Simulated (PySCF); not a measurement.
# Geometry relaxation of CH3Cl3Si

System: CH3Cl3Si, SMILES C[Si](Cl)(Cl)Cl.
Method: PBE0-D3(BJ)/def2-SVP geometry optimisation, gas phase (PySCF 2.14.0).

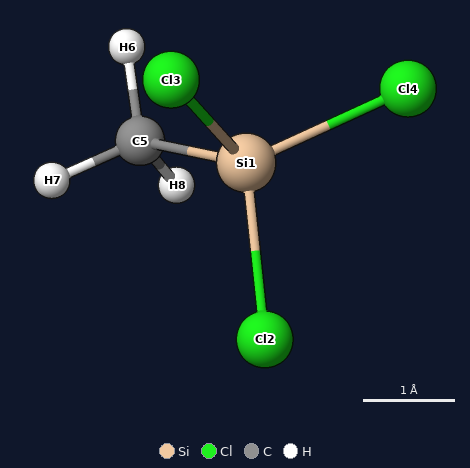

The input geometry (ball-and-stick view, seen at a tilt; atoms are numbered from 1 in the order of the input).

Input file
```
{"job": {"xc": "PBE0", "basis": "def2-SVP", "d3": "d3bj", "grid": 2, "kind": "geom", "shake": 0.01}, "charge": 0, "multiplicity": 1}
Si     0.857457    -0.053812     0.024601
Cl     1.477868    -0.016088     1.934433
Cl     1.588262     1.571343    -0.952720
Cl     1.528093    -1.713317    -0.884322
C     -1.063639     0.029085    -0.036369
H     -1.433894     0.026953    -1.050105
H     -1.427374     0.935948     0.448985
H     -1.480697    -0.808664     0.487598
```

The first line tells a small driver script what to run in PySCF; the rest is the geometry in Å.

Hardware: 1 CPU thread, shared host.

Launched with:
```bash
OMP_NUM_THREADS=1 python <driver script> task.json out
```

Output
```
step   0  E = -1709.00636845  max force = 0.043116
step   1  E = -1709.01044160  max force = 0.010159
step   2  E = -1709.01110972  max force = 0.004749
step   3  E = -1709.01122354  max force = 0.000950
step   4  E = -1709.01123253  max force = 0.000338
optimisation converged
```

Trajectory as extended XYZ (Å, eV, eV/Å), 5 frames, from step=0 to step=4
```
8
Properties=species:S:1:pos:R:3:forces:R:3 step=0 energy=-46504.43200
Si    0.8575   -0.0538    0.0246   -2.2171   0.6293  -0.3832
Cl    1.4779   -0.0161    1.9344    0.3356  -0.0187   0.8698
Cl    1.5883    1.5713   -0.9527    0.2757   0.3804  -0.2128
Cl    1.5281   -1.7133   -0.8843    0.3374  -0.8006  -0.3828
C    -1.0636    0.0291   -0.0364    1.6633   0.3903   0.2084
H    -1.4339    0.0270   -1.0501   -0.0988  -0.0518  -0.7559
H    -1.4274    0.9359    0.4490    0.0578   0.3317   0.1784
H    -1.4807   -0.8087    0.4876   -0.3539  -0.8605   0.4782
8
Properties=species:S:1:pos:R:3:forces:R:3 step=1 energy=-46504.54284
Si    0.7503    0.0752   -0.0230    0.4537  -0.5224   0.2556
Cl    1.4964    0.1407    1.9068   -0.1117   0.0520  -0.2661
Cl    1.4041    1.7509   -1.0135   -0.1681  -0.0761   0.0346
Cl    1.5770   -1.5865   -0.9431   -0.0849   0.2747   0.0793
C    -1.0800   -0.1196    0.0248   -0.2829   0.2393  -0.1116
H    -1.4870   -0.1759   -0.9980    0.0370   0.0099   0.0469
H    -1.5320    0.7470    0.5323   -0.0171  -0.0047  -0.0176
H    -1.3773   -1.0306    0.5686    0.1741   0.0273  -0.0210
8
Properties=species:S:1:pos:R:3:forces:R:3 step=2 energy=-46504.56102
Si    0.7556    0.0531   -0.0123    0.1850  -0.2442   0.1196
Cl    1.4989    0.1429    1.9082   -0.0572   0.0021  -0.1365
Cl    1.3665    1.7358   -1.0093   -0.0446   0.0344  -0.0289
Cl    1.5907   -1.5858   -0.9457   -0.0571   0.1416   0.0700
C    -1.0812   -0.1107    0.0220   -0.0904   0.1190  -0.0365
H    -1.4816   -0.1671   -1.0017    0.0248  -0.0117   0.0081
H    -1.5330    0.7566    0.5282    0.0238  -0.0190  -0.0029
H    -1.3643   -1.0236    0.5655    0.0158  -0.0223   0.0071
8
Properties=species:S:1:pos:R:3:forces:R:3 step=3 energy=-46504.56412
Si    0.7592    0.0424   -0.0068    0.0084  -0.0489   0.0228
Cl    1.5000    0.1435    1.9064   -0.0040  -0.0030  -0.0214
Cl    1.3399    1.7321   -1.0120    0.0069   0.0399  -0.0279
Cl    1.5991   -1.5829   -0.9421   -0.0080   0.0262   0.0210
C    -1.0808   -0.1081    0.0216    0.0091  -0.0085   0.0074
H    -1.4740   -0.1649   -1.0040    0.0038  -0.0060  -0.0061
H    -1.5271    0.7609    0.5271    0.0090   0.0019   0.0056
H    -1.3646   -1.0218    0.5647   -0.0253  -0.0018  -0.0014
8
Properties=species:S:1:pos:R:3:forces:R:3 step=4 energy=-46504.56436
Si    0.7597    0.0412   -0.0060   -0.0157  -0.0076   0.0026
Cl    1.5021    0.1458    1.9049    0.0042   0.0018   0.0017
Cl    1.3331    1.7331   -1.0152    0.0029   0.0157  -0.0119
Cl    1.6033   -1.5810   -0.9394    0.0033   0.0008   0.0038
C    -1.0806   -0.1099    0.0224    0.0153  -0.0174   0.0085
H    -1.4719   -0.1663   -1.0041    0.0001   0.0004  -0.0034
H    -1.5246    0.7607    0.5272    0.0023   0.0034   0.0008
H    -1.3693   -1.0225    0.5650   -0.0125   0.0028  -0.0020
```

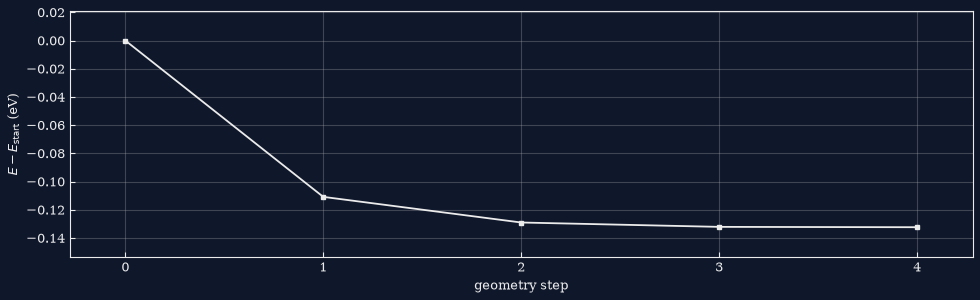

Progress of the relaxation, step by step (steps are counted from 0).

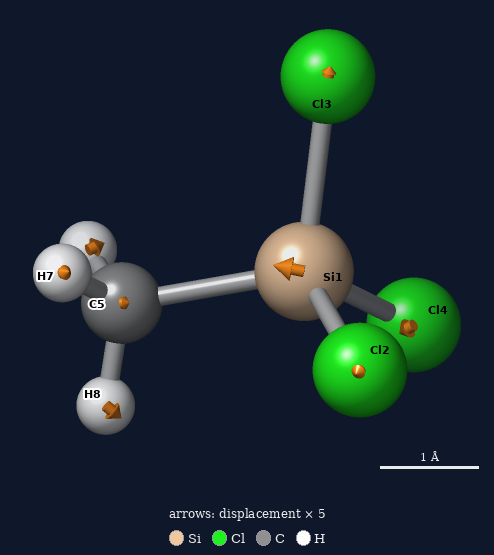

The starting structure with the displacements as orange arrows, magnified 5 times (ball-and-stick view, seen at a tilt). The two geometries are laid on each other by the best rigid fit. The atom that moves furthest after the best rigid fit is Si1 (0.065 Å). Largest moves by element: Si 0.065 Å, H 0.043 Å, Cl 0.043 Å, C 0.018 Å. Distances before and after: Si1–C5 1.924 → 1.847 Å, Si1–Cl2 2.008 → 2.053 Å, C5–H8 1.073 → 1.100 Å, C5–H6 1.079 → 1.100 Å. Among the angles that change: Cl3–Si1–C5 108.0° → 110.7°. After 4 geometry steps the energy has fallen by 0.132 eV. The largest force component goes from 2.2 to 0.017 eV/Å. (Atoms are counted from 1 in the order of the input.)

Results in brief

- outcome: converged
- total energy: −1709.011233 hartree
- dipole moment: 2.10 D
- point group: C3v
- wall time: 42 s
- peak memory: 0.51 GiB

Hardware: one thread of Intel Xeon Platinum 8259CL. The machine was shared with other jobs.
